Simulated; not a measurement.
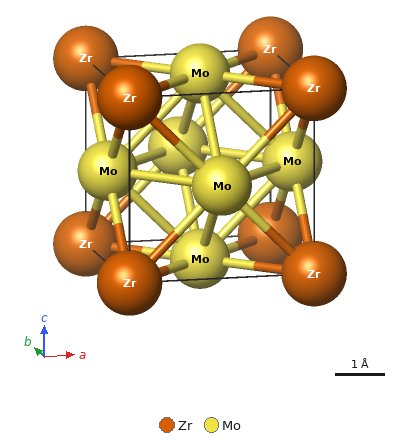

The structure as given in the input (ball-and-stick view of the cell of the calculation, seen slightly off an axis).

**ZrMo$_{3}$: geometry relaxation (part 1 of 2)**

The run: geometry relaxation of ZrMo$_{3}$ (Pm-3m, 4 atoms in the cell). Method and program: DFT PBE, scalar-relativistic, plane waves, PAW, no spin polarisation.

The structure was made by swapping elements on the sites of another compound; it need not be a known phase. It belongs to a series of runs on one base structure; here: Cu3Au (L1_2) type (Pm-3m, No. 221).

### Input file
```yaml
crystal:
  lattice:
    - [3.9088326262, 0.0, 0.0]
    - [0.0, 3.9088326262, 0.0]
    - [0.0, 0.0, 3.9088326262]
  atoms:
    - { symbol: Zr, position: [0.0, 0.0, 0.0] }
    - { symbol: Mo, position: [0.0, 0.5, 0.5] }
    - { symbol: Mo, position: [0.5, 0.0, 0.5] }
    - { symbol: Mo, position: [0.5, 0.5, 0.0] }
basis:
  ecutwfc: 420
kpoints:
  mp_grid: { grid: [4, 4, 4] }
hamiltonian:
  xc: pbe
scf:
  occupations: { method: gaussian, width: 0.1 }
  lower_state_search: "off"
output:
  forces: true
  stress: true
  eigenvalues: true
relax:
  adjacent_minimum: "off"
  f_tol: 0.04
  max_steps: 70
  cell: { stress_tol: 0.4 }
```

Hardware: 1 thread of Arm Neoverse V1, 24 GiB of memory available, shared host.

Launched with:
```bash
dft run input.yaml --threads 1 --pin off --max-ram 2560MiB --backend cpu --events-out ev --progress --plain --runs-dir out
```

### What the program printed
```
Engine: dft, aarch64-unknown-linux-gnu
Pseudopotentials: kind: paw
Pseudopotential: Zr, paw, valence charge 12, recommended cutoff 420 eV (normal), Zr.paw
Pseudopotential: Mo, paw, valence charge 14, recommended cutoff 420 eV (normal), Mo.paw
Functional definition: PBE
  parameter kappa = 0.804
  parameter beta = 0.06672455060314922
  exchange = pbe_x(kappa = kappa, mu = beta*pi^2/3)
  correlation = pbe_c(beta = beta)
Crystal: 4 atoms, lattice volume = 59.723 Å³
Basis set: ecut = 420 eV, 1189 PW (Γ), exchange–correlation on 54×54×54 points (8 copies of the dense FFT grid, shifted against one another)
Bands: 33, of which v1, the nominal top of the filled ones, is band 27 counted from 1 (26 counted from 0)
Symmetry: 48 space group operations
Space group: Pm-3m (ITA 221), of the structure as read, at distance tolerance 3.9e-5 Å
k-points: 10 of 64
Non-local potential: Zr, projectors of the file, l = 0: 3, l = 1: 2, l = 2: 2, l = 3: 2
Non-local potential: Mo, projectors of the file, l = 0: 3, l = 1: 2, l = 2: 2, l = 3: 1
PAW form: soft (Blöchl's): semilocal exchange-correlation on the pseudo side does not see the compensation charge
PAW one-centre angular grid: Zr, 590 points (default); XC on 64 Gauss nodes
PAW one-centre angular grid: Mo, 590 points (default); XC on 64 Gauss nodes
Initial density: superposition of atomic densities (neutral atoms: chi_scale 0, normalization atom), corrected by the library's trained network
Initial wavefunctions: pseudopotential atomic-orbital guess
Functional: x = pbe(κ = 0.804, μ = 0.2195149727645171), c = pbe(β = 0.06672455060314922)
SCF iter   1: F=—  HF=-19048.823487 eV  |F-HF|=—  |Δ(HF+E_count)|=         —  Δρ=7.63e-3  dr2=4.82e-2  ethr=1.77e-3  ⟨swp⟩=4.9  Hψ=1252  notcnv=0
preconditioner: auto → Kerker (q_TF=auto, 2.683 Å⁻¹)  [metal: Δε(μ)=0.029 eV  Ē_g=4.044 eV  σ=0.100 eV  W_gap=0.16  n_scr=18 (ndim 8)  ℏωp=22.5 eV  f_vac=0.000  D(μ)=7.08/eV (n_scr^D=92)]
SCF iter   2: F=—  HF=-19048.816823 eV  |F-HF|=—  |Δ(HF+E_count)|=   6.66e-3  Δρ=4.21e-3  dr2=1.55e-2  ethr=8.93e-5  ⟨swp⟩=1.1  Hψ=411  notcnv=0
SCF iter   3: F=—  HF=-19048.813171 eV  |F-HF|=—  |Δ(HF+E_count)|=   3.65e-3  Δρ=4.97e-4  dr2=1.68e-4  ethr=2.87e-5  ⟨swp⟩=2.0  Hψ=423  notcnv=0
SCF iter   4: F=—  HF=-19048.813138 eV  |F-HF|=—  |Δ(HF+E_count)|=   3.32e-5  Δρ=9.10e-5  dr2=3.52e-6  ethr=3.11e-7  ⟨swp⟩=2.3  Hψ=471  notcnv=0
SCF iter   5: F=—  HF=-19048.813114 eV  |F-HF|=—  |Δ(HF+E_count)|=   2.36e-5  Δρ=2.22e-5  dr2=3.18e-7  ethr=6.52e-9  ⟨swp⟩=2.1  Hψ=460  notcnv=0
SCF iter   6: F=-19048.813114 eV  HF=-19048.813114 eV  |F-HF|=6.18e-10  |Δ(HF+E_count)|=   7.80e-8  Δρ=3.99e-6  dr2=6.70e-9  ethr=1.85e-10  ⟨swp⟩=6.6  Hψ=1206  notcnv=0
SCF 1 converged in 6 iterations: F = -19048.813114 eV  dr2 = 6.70e-9
  greatest PAW one-centre occupation: 0.999 electrons in one spin orbital (limit 2), on the Mo atom at site 1 (counted from 0), in its partial waves of l = 0
relax step   1: F+E_penalty+E_count = -19048.81311407 eV  Δ(F+E_penalty+E_count) = +0.000e0 eV  max|allowed force component| = 1.835e-28 eV/Å  Δτ_max = 0.0000 Å  P = +40.324 GPa  Ω = 59.723 Å³  (6 SCF iters, dr2 threshold 1.00e-7 eV, accepted)
Crystal: 4 atoms, lattice volume = 68.890 Å³
Basis set: ecut = 420 eV, 1357 PW (Γ), exchange–correlation on 54×54×54 points (8 copies of the dense FFT grid, shifted against one another)
Initial density: handed on by an earlier stage of this run
Initial wavefunctions: those handed on with the density
iter 1 solved again at ethr=1.10e-3 eV; its pass at ethr=3.10e-3 eV (dr2=5.97e-1 eV) is discarded
SCF iter   1: F=—  HF=-19050.058278 eV  |F-HF|=—  |Δ(HF+E_count)|=         —  Δρ=1.67e-2  dr2=5.95e-1  ethr=1.10e-3  ⟨swp⟩=1.0  Hψ=1816  notcnv=0
preconditioner: auto → Kerker (q_TF=auto, 2.620 Å⁻¹)  [metal: Δε(μ)=0.021 eV  Ē_g=3.459 eV  σ=0.100 eV  W_gap=0.12  n_scr=18 (ndim 8)  ℏωp=21.0 eV  f_vac=0.000  D(μ)=8.09/eV (n_scr^D=122)]
SCF iter   2: F=—  HF=-19049.984142 eV  |F-HF|=—  |Δ(HF+E_count)|=   7.41e-2  Δρ=8.78e-3  dr2=1.62e-1  ethr=1.10e-3  ⟨swp⟩=1.9  Hψ=396  notcnv=0
SCF iter   3: F=—  HF=-19049.953919 eV  |F-HF|=—  |Δ(HF+E_count)|=   3.02e-2  Δρ=1.25e-3  dr2=2.12e-3  ethr=3.00e-4  ⟨swp⟩=2.0  Hψ=474  notcnv=0
SCF iter   4: F=—  HF=-19049.953436 eV  |F-HF|=—  |Δ(HF+E_count)|=   4.83e-4  Δρ=3.04e-4  dr2=7.82e-5  ethr=3.93e-6  ⟨swp⟩=2.1  Hψ=443  notcnv=0
SCF iter   5: F=—  HF=-19049.953462 eV  |F-HF|=—  |Δ(HF+E_count)|=   2.65e-5  Δρ=7.26e-5  dr2=4.25e-6  ethr=1.45e-7  ⟨swp⟩=2.3  Hψ=483  notcnv=0
SCF iter   6: F=-19049.953461 eV  HF=-19049.953461 eV  |F-HF|=4.82e-8  |Δ(HF+E_count)|=   7.90e-7  Δρ=1.32e-5  dr2=1.27e-7  ethr=7.41e-10  ⟨swp⟩=5.8  Hψ=1313  notcnv=0
SCF 2 converged in 6 iterations: F = -19049.953461 eV  dr2 = 1.27e-7
  greatest PAW one-centre occupation: 0.998 electrons in one spin orbital (limit 2), on the Mo atom at site 3 (counted from 0), in its partial waves of l = 0
relax step   2: F+E_penalty+E_count = -19049.95346130 eV  Δ(F+E_penalty+E_count) = -1.140e0 eV  max|allowed force component| = 1.340e-29 eV/Å  Δτ_max = 0.0000 Å  P = +3.556 GPa  Ω = 68.890 Å³  energy of the carried Pulay correction = -2.822e-3 eV  (6 SCF iters, dr2 threshold 4.00e-7 eV, accepted)
Crystal: 4 atoms, lattice volume = 69.927 Å³
iter 1 solved again at ethr=1.32e-5 eV; its pass at ethr=3.10e-3 eV (dr2=7.13e-3 eV) is discarded
SCF iter   1: F=—  HF=-19049.967829 eV  |F-HF|=—  |Δ(HF+E_count)|=         —  Δρ=1.91e-3  dr2=7.13e-3  ethr=1.32e-5  ⟨swp⟩=1.0  Hψ=1597  notcnv=0
preconditioner: auto → Kerker (q_TF=auto, 2.613 Å⁻¹)  [metal: Δε(μ)=0.023 eV  Ē_g=3.408 eV  σ=0.100 eV  W_gap=0.13  n_scr=18 (ndim 8)  ℏωp=20.8 eV  f_vac=0.000  D(μ)=7.18/eV (n_scr^D=80)]
SCF iter   2: F=—  HF=-19049.966918 eV  |F-HF|=—  |Δ(HF+E_count)|=   9.11e-4  Δρ=9.29e-4  dr2=1.67e-3  ethr=1.32e-5  ⟨swp⟩=1.9  Hψ=355  notcnv=0
SCF iter   3: F=—  HF=-19049.966655 eV  |F-HF|=—  |Δ(HF+E_count)|=   2.64e-4  Δρ=1.39e-4  dr2=1.51e-5  ethr=3.09e-6  ⟨swp⟩=2.0  Hψ=429  notcnv=0
SCF iter   4: F=—  HF=-19049.966701 eV  |F-HF|=—  |Δ(HF+E_count)|=   4.64e-5  Δρ=2.57e-5  dr2=7.39e-7  ethr=2.80e-8  ⟨swp⟩=3.0  Hψ=657  notcnv=0
iter 5 did not close the SCF: its close was put off for the readings that it lacked (scf_convergence_deferred on its scf_iter line)
SCF iter   5: F=-19049.966701 eV  HF=-19049.966701 eV  |F-HF|=1.13e-8  |Δ(HF+E_count)|=   7.84e-8  Δρ=5.11e-6  dr2=2.03e-8  ethr=1.37e-9  ⟨swp⟩=2.0  Hψ=434  notcnv=0
SCF iter   6: F=-19049.966701 eV  HF=-19049.966701 eV  |F-HF|=2.36e-10  |Δ(HF+E_count)|=   3.69e-9  Δρ=1.05e-6  dr2=7.97e-10  ethr=3.75e-11  ⟨swp⟩=1.5  Hψ=873  notcnv=0
SCF 3 converged in 6 iterations: F = -19049.966701 eV  dr2 = 7.97e-10
relax step   3: F+E_penalty+E_count = -19049.96670094 eV  Δ(F+E_penalty+E_count) = -1.324e-2 eV  max|allowed force component| = 9.598e-30 eV/Å  Δτ_max = 0.0000 Å  P = +0.661 GPa  Ω = 69.927 Å³  energy of the carried Pulay correction = -3.116e-3 eV  (6 SCF iters, dr2 threshold 4.00e-7 eV, accepted)
Crystal: 4 atoms, lattice volume = 70.168 Å³
iter 1 solved again at ethr=6.94e-7 eV; its pass at ethr=3.10e-3 eV (dr2=3.75e-4 eV) is discarded
SCF iter   1: F=—  HF=-19049.967157 eV  |F-HF|=—  |Δ(HF+E_count)|=         —  Δρ=4.43e-4  dr2=3.83e-4  ethr=6.94e-7  ⟨swp⟩=2.3  Hψ=1477  notcnv=0
preconditioner: auto → Kerker (q_TF=auto, 2.612 Å⁻¹)  [metal: Δε(μ)=0.024 eV  Ē_g=3.397 eV  σ=0.100 eV  W_gap=0.14  n_scr=18 (ndim 8)  ℏωp=20.8 eV  f_vac=0.000  D(μ)=7.04/eV (n_scr^D=80)]
SCF iter   2: F=—  HF=-19049.967155 eV  |F-HF|=—  |Δ(HF+E_count)|=   2.35e-6  Δρ=2.10e-4  dr2=8.36e-5  ethr=6.94e-7  ⟨swp⟩=2.0  Hψ=370  notcnv=0
SCF iter   3: F=—  HF=-19049.967141 eV  |F-HF|=—  |Δ(HF+E_count)|=   1.39e-5  Δρ=3.34e-5  dr2=1.22e-6  ethr=1.55e-7  ⟨swp⟩=2.0  Hψ=425  notcnv=0
iter 4 did not close the SCF: its close was put off for the readings that it lacked (scf_convergence_deferred on its scf_iter line)
SCF iter   4: F=-19049.967141 eV  HF=-19049.967141 eV  |F-HF|=3.43e-9  |Δ(HF+E_count)|=   2.02e-7  Δρ=5.24e-6  dr2=1.59e-8  ethr=2.25e-9  ⟨swp⟩=2.1  Hψ=448  notcnv=0
iter 5 did not close the SCF: its close was put off for the readings that it lacked (scf_convergence_deferred on its scf_iter line)
SCF iter   5: F=-19049.967141 eV  HF=-19049.967141 eV  |F-HF|=9.82e-10  |Δ(HF+E_count)|=  1.78e-10  Δρ=1.14e-6  dr2=1.53e-9  ethr=2.94e-11  ⟨swp⟩=2.0  Hψ=497  notcnv=0
SCF iter   6: F=-19049.967141 eV  HF=-19049.967141 eV  |F-HF|=1.82e-11  |Δ(HF+E_count)|=  2.26e-10  Δρ=2.46e-7  dr2=5.19e-11  ethr=2.83e-12  ⟨swp⟩=1.1  Hψ=823  notcnv=0
SCF 4 converged in 6 iterations: F = -19049.967141 eV  dr2 = 5.19e-11
  greatest PAW one-centre occupation: 0.998 electrons in one spin orbital (limit 2), on the Mo atom at site 2 (counted from 0), in its partial waves of l = 0
relax step   4: F+E_penalty+E_count = -19049.96714103 eV  Δ(F+E_penalty+E_count) = -4.401e-4 eV  max|allowed force component| = 5.193e-30 eV/Å  Δτ_max = 0.0000 Å  P = +0.016 GPa  Ω = 70.168 Å³  energy of the carried Pulay correction = -3.184e-3 eV  (6 SCF iters, dr2 threshold 4.00e-7 eV, accepted)
Basis set: ecut = 420 eV, 1357 PW (Γ), exchange–correlation on 60×60×60 points (8 copies of the dense FFT grid, shifted against one another)
Initial wavefunctions: pseudopotential atomic-orbital guess (no wavefunctions were taken with the density)
iter 1 solved again at ethr=3.24e-8 eV; its pass at ethr=3.10e-3 eV (dr2=1.75e-5 eV) is discarded
SCF iter   1: F=—  HF=-19049.970488 eV  |F-HF|=—  |Δ(HF+E_count)|=         —  Δρ=3.46e-4  dr2=6.92e-6  ethr=3.24e-8  ⟨swp⟩=3.0  Hψ=2062  notcnv=0
preconditioner: auto → Kerker (q_TF=auto, 2.612 Å⁻¹)  [metal: Δε(μ)=0.024 eV  Ē_g=3.397 eV  σ=0.100 eV  W_gap=0.13  n_scr=18 (ndim 8)  ℏωp=20.8 eV  f_vac=0.000  D(μ)=7.02/eV (n_scr^D=80)]
SCF iter   2: F=—  HF=-19049.970530 eV  |F-HF|=—  |Δ(HF+E_count)|=   4.23e-5  Δρ=1.81e-4  dr2=1.91e-6  ethr=1.28e-8  ⟨swp⟩=1.0  Hψ=330  notcnv=0
SCF iter   3: F=—  HF=-19049.970546 eV  |F-HF|=—  |Δ(HF+E_count)|=   1.56e-5  Δρ=6.56e-6  dr2=9.87e-9  ethr=3.54e-9  ⟨swp⟩=3.0  Hψ=594  notcnv=0
iter 4 did not close the SCF: its close was put off for the readings that it lacked (scf_convergence_deferred on its scf_iter line)
SCF iter   4: F=-19049.970546 eV  HF=-19049.970546 eV  |F-HF|=7.64e-11  |Δ(HF+E_count)|=   5.76e-9  Δρ=7.79e-7  dr2=2.12e-10  ethr=1.83e-11  ⟨swp⟩=1.1  Hψ=340  notcnv=0
iter 5 did not close the SCF: its close was put off for the readings that it lacked (scf_convergence_deferred on its scf_iter line)
SCF iter   5: F=-19049.970546 eV  HF=-19049.970546 eV  |F-HF|=0.00e0  |Δ(HF+E_count)|=  1.20e-10  Δρ=1.36e-7  dr2=1.01e-11  ethr=1.00e-12  ⟨swp⟩=1.0  Hψ=330  notcnv=0
SCF iter   6: F=-19049.970546 eV  HF=-19049.970546 eV  |F-HF|=7.28e-12  |Δ(HF+E_count)|=  7.28e-12  Δρ=2.05e-8  dr2=2.32e-13  ethr=1.00e-12  ⟨swp⟩=1.9  Hψ=781  notcnv=0
SCF 5 converged in 6 iterations: F = -19049.970546 eV  dr2 = 2.32e-13
relax step   5: F+E_penalty+E_count = -19049.97054568 eV  Δ(F+E_penalty+E_count) = -3.405e-3 eV  max|allowed force component| = 4.733e-30 eV/Å  Δτ_max = 0.0000 Å  P = +0.043 GPa  Ω = 70.168 Å³  stress off target by 4.35e-2 GPa  SCF on the basis re-selected at this cell (its energy is not comparable with the rows above)  (6 SCF iters)
```

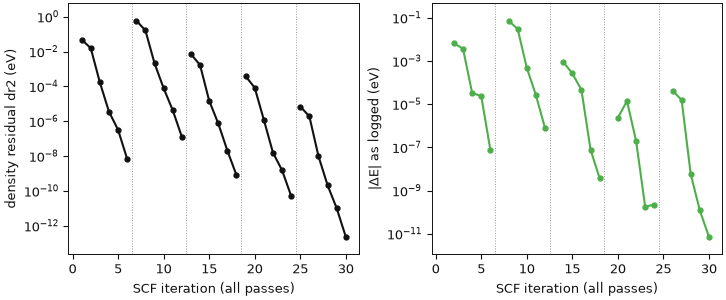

Convergence of the self-consistent field: density residual dr2 and size of the energy change against the SCF iteration. The dotted lines part the SCF passes of the relaxation: geometry steps, rejected trials and re-solves on a re-selected basis. The 5 passes take 6 iterations each, 30 in all.

Time and hardware: the PBE cell relaxation behind this (4 atoms in its input) took 7.7 s of wall time on one thread of Arm Neoverse V1. The machine was shared with other jobs. The program was a development build.
